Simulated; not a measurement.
# I(V) of Li(100) / 5 layers LiCl / Li(100), part 2 of 2

Wanted: I(V), the biased transmission and the potential profile of Li(100) / 5 layers LiCl / Li(100).

unnamed code; plane-wave DFT, PBE+D3(BJ), PAW files; relaxation of a short slab with its lowest layers held (the session's first sound run).

So far. Step 2 (Relaxing the junction's middle): One spacing between layers goes from 2.90 Å at the start to 2.29 Å. The largest force component on a free atom ends at 0.027 eV/Å, under the tolerance of 0.03, after 19 steps.

### 3. Current against voltage

This step: plane-wave DFT, PBE, PAW files; density and current solved under bias between two reservoirs (Landauer), middle relaxed in a short slab, bulk layers laid on.

System of this step: Li(100) / 5 layers LiCl / Li(100). The cell holds 37 atoms: 32 Li and 5 Cl. Its edges and angles: a = 3.510 Å, b = 3.510 Å, c = 72.168 Å, α = 90.0°, β = 90.0°, γ = 90.0°. It derives from LiCl and Li. Regions: left lead, 14 atoms (14 Li); barrier, 10 atoms (5 Cl and 5 Li); right lead, 13 atoms (13 Li). Vacuum lies along c.

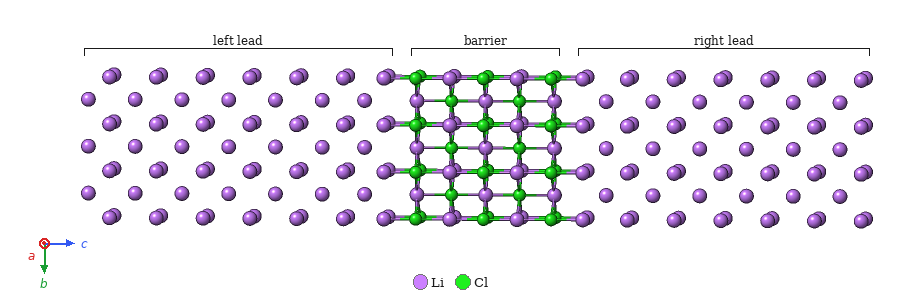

The cell of this step (lithium purple, chlorine green). 1×3×1 cells are drawn. Some periodic images of atoms are drawn too.

input.yaml reads:

```yaml
crystal:
  lattice:
    - [3.51, 0.0, 0.0]
    - [0.0, 3.51, 0.0]
    - [0.0, 0.0, 72.1675948927]
  atoms:
    - { symbol: Li, position: [0.5, 0.5, 0.0969964429] }
    - { symbol: Li, position: [0.0, 0.0, 0.1213148368] }
    - { symbol: Li, position: [0.5, 0.5, 0.1456332308] }
    - { symbol: Li, position: [0.0, 0.0, 0.1699516247] }
    - { symbol: Li, position: [0.5, 0.5, 0.1942700186] }
    - { symbol: Li, position: [0.0, 0.0, 0.2185884125] }
    - { symbol: Li, position: [0.5, 0.5, 0.2429068064] }
    - { symbol: Li, position: [0.0, 0.0, 0.2672252003] }
    - { symbol: Li, position: [0.5, 0.5, 0.2915435942] }
    - { symbol: Li, position: [0.0, 0.0, 0.3158619881] }
    - { symbol: Li, position: [0.5, 0.5, 0.340180382] }
    - { symbol: Li, position: [0.0, 0.0, 0.3644987759] }
    - { symbol: Li, position: [0.5, 0.5, 0.3842515388] }
    - { symbol: Li, position: [0.0, 0.0, 0.4065959053] }
    - { symbol: Cl, position: [0.0, 0.0, 0.439632117] }
    - { symbol: Li, position: [0.5, 0.5, 0.4387710099] }
    - { symbol: Cl, position: [0.5, 0.5, 0.4746853153] }
    - { symbol: Li, position: [0.0, 0.0, 0.475143953] }
    - { symbol: Cl, position: [0.0, 0.0, 0.5100917019] }
    - { symbol: Li, position: [0.5, 0.5, 0.510195167] }
    - { symbol: Cl, position: [0.5, 0.5, 0.5454040387] }
    - { symbol: Li, position: [0.0, 0.0, 0.5450926987] }
    - { symbol: Cl, position: [0.0, 0.0, 0.5804505308] }
    - { symbol: Li, position: [0.5, 0.5, 0.5817199964] }
    - { symbol: Li, position: [0.0, 0.0, 0.6134033063] }
    - { symbol: Li, position: [0.5, 0.5, 0.6355012241] }
    - { symbol: Li, position: [0.0, 0.0, 0.659819618] }
    - { symbol: Li, position: [0.5, 0.5, 0.6841380119] }
    - { symbol: Li, position: [0.0, 0.0, 0.7084564058] }
    - { symbol: Li, position: [0.5, 0.5, 0.7327747997] }
    - { symbol: Li, position: [0.0, 0.0, 0.7570931936] }
    - { symbol: Li, position: [0.5, 0.5, 0.7814115875] }
    - { symbol: Li, position: [0.0, 0.0, 0.8057299814] }
    - { symbol: Li, position: [0.5, 0.5, 0.8300483753] }
    - { symbol: Li, position: [0.0, 0.0, 0.8543667692] }
    - { symbol: Li, position: [0.5, 0.5, 0.8786851632] }
    - { symbol: Li, position: [0.0, 0.0, 0.9030035571] }
kpoints:
  mp_grid: { grid: [6, 6, 1] }
hamiltonian:
  xc: pbe
scf:
  occupations: { method: fermi_dirac, width: 0.1 }
  max_iter: 80
output:
  current_voltage:
    leads: [[4, 6], [31, 33]]
    bias: [0.25, 0.5, 1.0]
    kmesh: [16, 16]
    de: 0.036
    electrode_ends: [13, 24]
  write_potential: true
  write_density: true
  volumetric_format: npy
  elf: true
```

The run is started by

```sh
> dft run input.yaml --threads 8 --pin off --max-ram 14336MiB --backend cpu --events-out ev --progress --plain --runs-dir out
```

Numbers of over 12 decimals in the logs are rounded to 6 here.

The program printed:

```text
[...]
Crystal: 37 atoms, lattice volume = 889.112 Å³
Basis set: ecut = 420 eV, 17349 PW (Γ)
Bands: 103, of which v1, the nominal top of the filled ones, is band 66 counted from 1 (65 counted from 0)
Symmetry: 8 space group operations
[...]
k-points: 10 of 36
[...]
SCF iter   1: F=—  HF=-11964.642126 eV  |F-HF|=—  |Δ(HF+E_count)|=         —  Δρ=1.54e-3  dr2=5.20e0  ethr=1.77e-3  ⟨swp⟩=11.4  Hψ=6397  notcnv=0  defer=90
[...]
SCF iter  10: F=-11964.543587 eV  HF=-11964.543587 eV  |F-HF|=1.39e-8  |Δ(HF+E_count)|=   3.76e-9  Δρ=9.03e-7  dr2=2.22e-8  ethr=7.63e-11  ⟨swp⟩=21.7  Hψ=5215  notcnv=0
SCF 1 converged in 10 iterations: F = -11964.543587 eV  dr2 = 2.22e-8
[...]
bias +0 V, iteration  1: dr2 1.55e-3 eV, mean Fermi level 1.2957 eV
bias +0 V, iteration  2: dr2 1.39e-4 eV, mean Fermi level 1.2986 eV
bias +0 V, iteration  3: dr2 6.97e-6 eV, mean Fermi level 1.2988 eV
bias +0 V, iteration  4: dr2 3.49e-6 eV, mean Fermi level 1.2993 eV
bias +0 V, iteration  5: dr2 5.29e-7 eV, mean Fermi level 1.2991 eV
bias +0 V, iteration  6: dr2 5.85e-8 eV, mean Fermi level 1.2992 eV
bias +0.25 V, iteration  1: dr2 5.14e1 eV, mean Fermi level 1.2978 eV
bias +0.25 V, iteration  2: dr2 5.21e0 eV, mean Fermi level 1.2956 eV
bias +0.25 V, iteration  3: dr2 1.88e-1 eV, mean Fermi level 1.2972 eV
bias +0.25 V, iteration  4: dr2 1.89e-3 eV, mean Fermi level 1.2969 eV
bias +0.25 V, iteration  5: dr2 1.37e-5 eV, mean Fermi level 1.2968 eV
bias +0.25 V, iteration  6: dr2 1.84e-6 eV, mean Fermi level 1.2968 eV
bias +0.25 V, iteration  7: dr2 6.74e-7 eV, mean Fermi level 1.2968 eV
bias +0.25 V, iteration  8: dr2 8.35e-8 eV, mean Fermi level 1.2968 eV
bias +0.5 V, iteration  1: dr2 2.09e-5 eV, mean Fermi level 1.2940 eV
bias +0.5 V, iteration  2: dr2 1.92e-5 eV, mean Fermi level 1.2944 eV
bias +0.5 V, iteration  3: dr2 3.96e-6 eV, mean Fermi level 1.2943 eV
bias +0.5 V, iteration  4: dr2 1.45e-7 eV, mean Fermi level 1.2943 eV
bias +0.5 V, iteration  5: dr2 2.01e-8 eV, mean Fermi level 1.2942 eV
bias +1 V, iteration  1: dr2 5.84e-5 eV, mean Fermi level 1.2886 eV
bias +1 V, iteration  2: dr2 4.47e-5 eV, mean Fermi level 1.2892 eV
bias +1 V, iteration  3: dr2 5.45e-6 eV, mean Fermi level 1.2890 eV
bias +1 V, iteration  4: dr2 4.39e-7 eV, mean Fermi level 1.2889 eV
bias +1 V, iteration  5: dr2 2.05e-7 eV, mean Fermi level 1.2888 eV
bias +1 V, iteration  6: dr2 2.32e-8 eV, mean Fermi level 1.2888 eV
transmission: 220 of 2115 steps passed
transmission: 423 of 2115 steps passed
[...]
transmission: 2115 of 2115 steps passed
[...]
SCF converged after 10 iterations
Free energy (F): -11964.543587 eV
[...]
Internal energy: -11964.100926 eV  (E = F + TS)
E sigma→0 (E₀):  -11964.322256 eV
Entropy (-TS):   -0.442661 eV (-11.964 meV/atom)
Fermi energy:    1.297676 eV
[...]
--- Band table (eV; the first three rows and the last of 10) ---
  k-point 0: bands = [... 62 lower, -0.6393, -0.4278, -0.0884, 0.1881, 0.5287, 0.8587, 1.2047, 1.5692, ... 33 higher]
  k-point 1: bands = [... 62 lower, -0.3921, -0.1834, 0.1532, 0.4258, 0.7620, 1.0873, 1.4263, 1.7851, ... 33 higher]
  k-point 2: bands = [... 62 lower, 0.3201, 0.5087, 0.8171, 1.0531, 1.3405, 1.5912, 1.8330, 2.0202, ... 33 higher]
  k-point 9: bands = [... 62 lower, 2.0768, 2.0768, 2.3586, 2.3586, 2.4861, 2.4861, 2.8550, 2.8550, ... 33 higher]
--- Current–voltage curve ---
  leads      : [4, 6] from 7.00 to 26.30 and [31, 33] from 45.86 to 65.17 Å, reservoirs outside 19.28 and 52.88
  electrodes : end at 29.34 and 44.27 Å
  density    : 157 bands, filled at a thermal energy of 1.000e-1 eV; current at 300 K
  bias (V)   current (A)   every other point   every other energy   edges, levels   drop (V)   electrons moved   misfit (meV)   iterations
        +0      0.0000e0            0.0000e0             0.0000e0        0.0000e0     +0.000            0.00e0           23.3   6
     +0.25     1.4138e-9           1.4770e-9            1.4132e-9      3.6164e-13     +0.249           1.11e-3           23.5   8
      +0.5     1.9846e-9           1.5414e-9            1.9842e-9      1.8541e-13     +0.498           2.19e-3           23.7   5
        +1     1.0976e-9           1.1065e-9            1.0982e-9      1.2576e-13     +0.997           4.31e-3           24.1   6
  At 0 V the conductance is 6.2096e-9 S, 5.0402e10 S/m².
```

It took 7.6 min on 8 threads of Intel Xeon Platinum 8259CL at 2.50GHz (Skylake/Cascade Lake), shared host; peak memory 5.3 GiB; 47 min of CPU time.

This run has no spin polarisation although its electron count is odd.

Numbers from this step:

| Quantity | Value |
| --- | --- |
| free energy | -11964.5436 eV |
| energy at zero smearing | -11964.3223 eV |
| Fermi energy | 1.298 eV |
| conductance at 0 V | 5.04e10 S/m² |
| conductance at 0 V per cell | 8.01e-5 G₀ |
| current at 0.25 V | 1.41e-9 A |
| voltage drop at 0.25 V | 0.2492 V |
| current at 0.5 V | 1.98e-9 A |
| voltage drop at 0.5 V | 0.4984 V |
| current at 1 V | 1.10e-9 A |
| voltage drop at 1 V | 0.9970 V |
| cell area | 12.32 Å² |
| I/V at the lowest positive bias, per cell | 7.30e-5 G₀ |

Cell area 12.320 Å². The current through one cell, I by bias:

```
bias (V)  current through one cell, I (nA)
   0.000                                 0
   0.250                              1.41
   0.500                              1.98
   1.000                              1.10
```

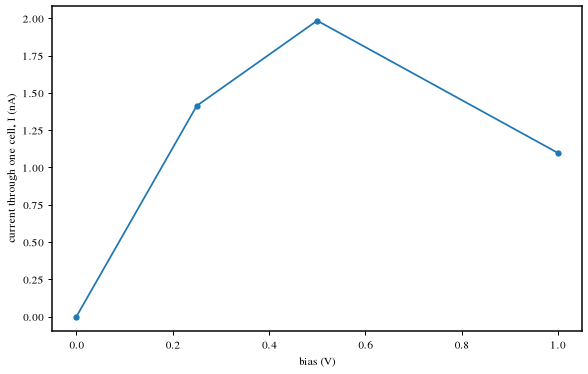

Current through one cell, I against bias.

Curves for up to five of the biases; the window between the two Fermi levels is ±V/2. Transmission per spin, zone mean against energy, zero at the mean Fermi level; read off at these points:

```csv
energy (eV),0 V,0.25 V,0.5 V,1 V
-0.750,-,-,-,4.1e-6
-0.500,-,-,1.8e-5,1.9e-5
-0.250,4.7e-5,4.6e-5,3.6e-5,2.7e-5
0.000,7.9e-5,7.3e-5,5.2e-5,8.3e-6
0.036,8.7e-5,7.8e-5,6.2e-5,8.7e-6
0.072,9.4e-5,8.8e-5,5.3e-5,8.9e-6
0.250,1.4e-4,5.5e-5,1.5e-5,8.7e-6
0.500,-,-,3.2e-5,1.3e-5
0.576,-,-,-,1.5e-5
0.750,-,-,-,1.3e-5
```

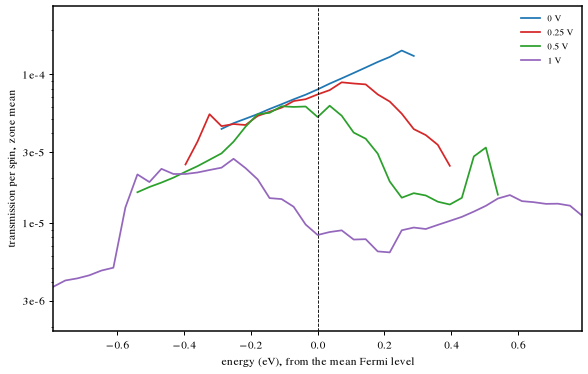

Transmission per spin, zone mean, plotted against energy.

The open channels of the leads at 0 V, zone mean by energy, zero at the Fermi level:

| energy (eV) | channels left | channels right |
| --- | --- | --- |
| -0.288 | 1.11 | 1.11 |
| -0.252 | 1.08 | 1.08 |
| -0.216 | 1.11 | 1.11 |
| -0.180 | 1.14 | 1.14 |
| -0.144 | 1.14 | 1.14 |
| -0.108 | 1.16 | 1.16 |
| -0.072 | 1.16 | 1.16 |
| -0.036 | 1.19 | 1.16 |
| 0.000 | 1.16 | 1.18 |
| 0.036 | 1.22 | 1.19 |
| 0.072 | 1.22 | 1.22 |
| 0.108 | 1.22 | 1.22 |
| 0.144 | 1.22 | 1.22 |
| 0.180 | 1.22 | 1.22 |
| 0.216 | 1.29 | 1.25 |
| 0.252 | 1.30 | 1.29 |
| 0.288 | 1.29 | 1.33 |

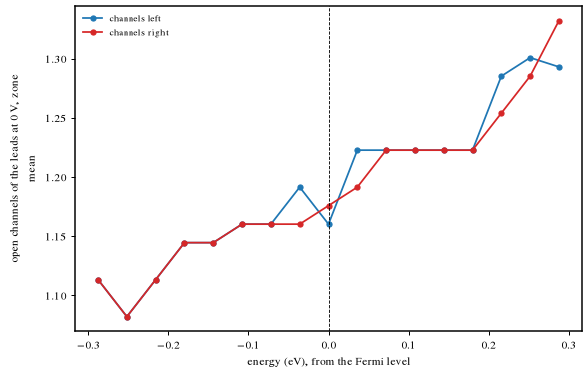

Open channels of the leads at 0 V, zone mean, plotted against energy.

The Hartree potential energy less that at 0 V, planar mean by z:

| z (Å) | 0.25 V (eV) | 0.5 V (eV) | 1 V (eV) |
| --- | --- | --- | --- |
| 0 | -0.00351 | -0.00735 | -0.0135 |
| 5 | 0.115 | 0.231 | 0.462 |
| 10 | 0.123 | 0.245 | 0.490 |
| 15 | 0.123 | 0.245 | 0.490 |
| 20 | 0.123 | 0.245 | 0.490 |
| 25 | 0.122 | 0.244 | 0.488 |
| 30 | 0.123 | 0.245 | 0.491 |
| 35 | 0.0362 | 0.0727 | 0.146 |
| 40 | -0.0609 | -0.122 | -0.242 |
| 45 | -0.129 | -0.259 | -0.519 |
| 50 | -0.128 | -0.255 | -0.511 |
| 55 | -0.125 | -0.251 | -0.502 |
| 60 | -0.128 | -0.255 | -0.510 |
| 65 | -0.128 | -0.256 | -0.514 |
| 70 | -0.0574 | -0.115 | -0.230 |

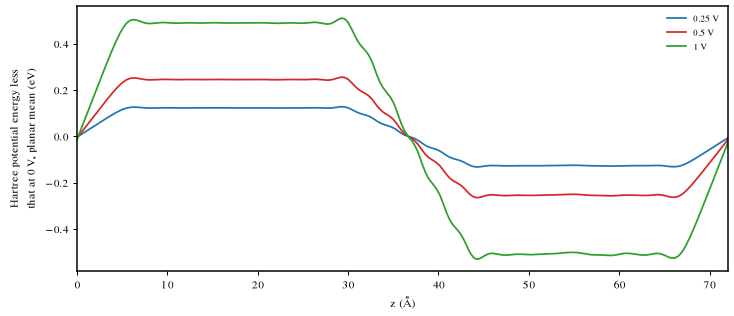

Hartree potential energy less that at 0 V, planar mean, plotted against z.

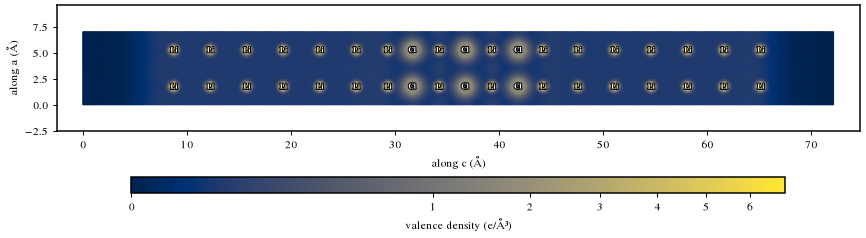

Valence density in the ca plane at fractional y = 0.000, with atoms of Li and Cl within 0.2 Å of it. It is the smooth field of the valence electrons, not physical close to the nuclei. The map starts off the cell's origin, so that atoms lie inside it. The colour scale is stretched toward low values.

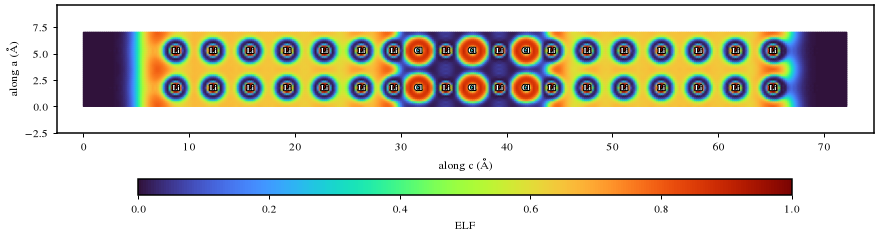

ELF in the ca plane at fractional y = 0.000, with atoms of Li and Cl within 0.2 Å of it. It is the smooth field of the valence electrons, not physical close to the nuclei. The map starts off the cell's origin, so that atoms lie inside it.

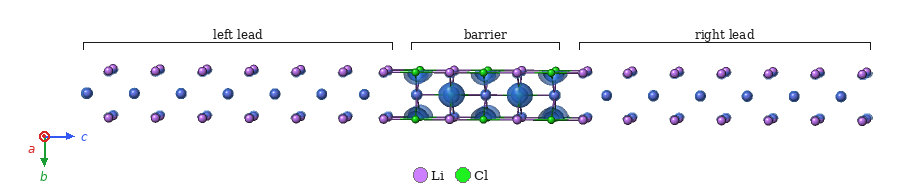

Surface of ELF = 0.85.

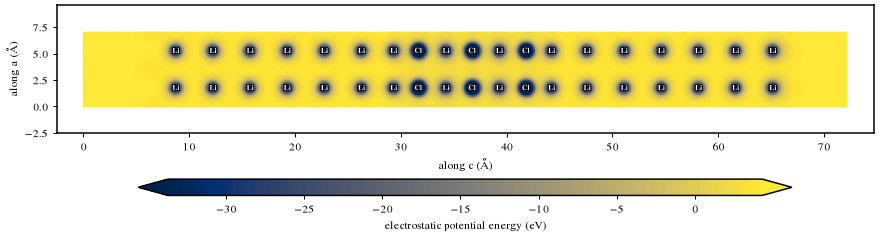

Electrostatic potential energy in the ca plane at fractional y = 0.000, with atoms of Li and Cl within 0.2 Å of it. With pseudopotentials it is smooth inside the atoms' cores, unlike the true potential. The map starts off the cell's origin, so that atoms lie inside it.

The biased cycles converged, and the potential of a lead differs from one period to the next by at most 24 meV, within some hundredths of an eV as wanted.

By hand: at 1 V the transmission averages 1.4e-5 per spin between −V/2 and V/2, so I ≈ G0 T V = 7.748×10⁻⁵ S × 1.4e-5 × 1 V = 1.1e-9 A, against 1.1e-9 A from the program's sum.

### 4. Differences of the sweep

This step: plane-wave DFT, PBE, PAW files; density and current solved under bias between two reservoirs (Landauer), differences of the sweep.

Table of dI/dV by differences by bias:

```
bias (V)  dI/dV by differences (G0 a cell)
   0.125                            7.3e-5
   0.375                            2.9e-5
   0.750                           -2.3e-5
```

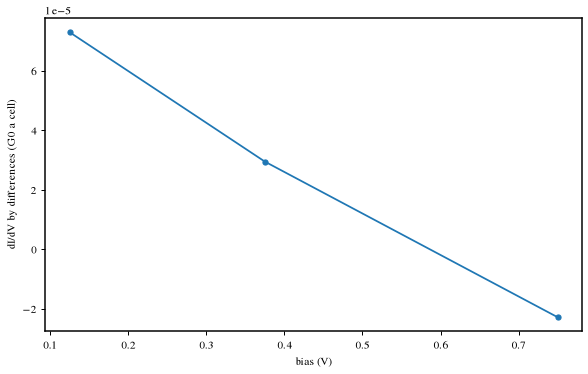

dI/dV by differences, plotted against bias.

### 5. Results

| Property | Result |
| --- | --- |
| conductance at 0 V | 5.0e10 S/m² |
| current density at 0.25 V | 1.15e10 A/m² |
| current density at 0.5 V | 1.61e10 A/m² |
| current density at 1 V | 8.91e9 A/m² |
| voltage drop at 1 V | 0.997 V |

In words: The junction passes 8.9e9 A/m² at 1 V and has a conductance of 5.0e10 S/m² at 0 V. With 8.0e-5 G0 per surface cell the junction is in the tunnelling regime. 99.7 % of the bias falls between the cuts in the two leads at 1 V, the rest at the reservoirs. I/V changes by a factor of 0.19 from 0.25 to 1 V: the curve is sublinear. The current falls between 0.5 and 1 V, a negative differential conductance; with so few voltages its onset is rough. On every other k-point the current differs by up to 22 % (at 0.5 V), so the mesh isn't converged. A semilocal functional makes the barrier's gap too small, which is expected to leave the current too high. The LiCl is strained by -3.2 % in plane.

[Logs are printed without paths, hosts, clocks, repeated set-up lines and the standing remarks that a program may print on its own settings, such as how far it seeks lower states.]

[Hosts, paths, dates, database ids (printed as entryN), source tags and the programs' standing remarks are cut or masked in the printed files.]
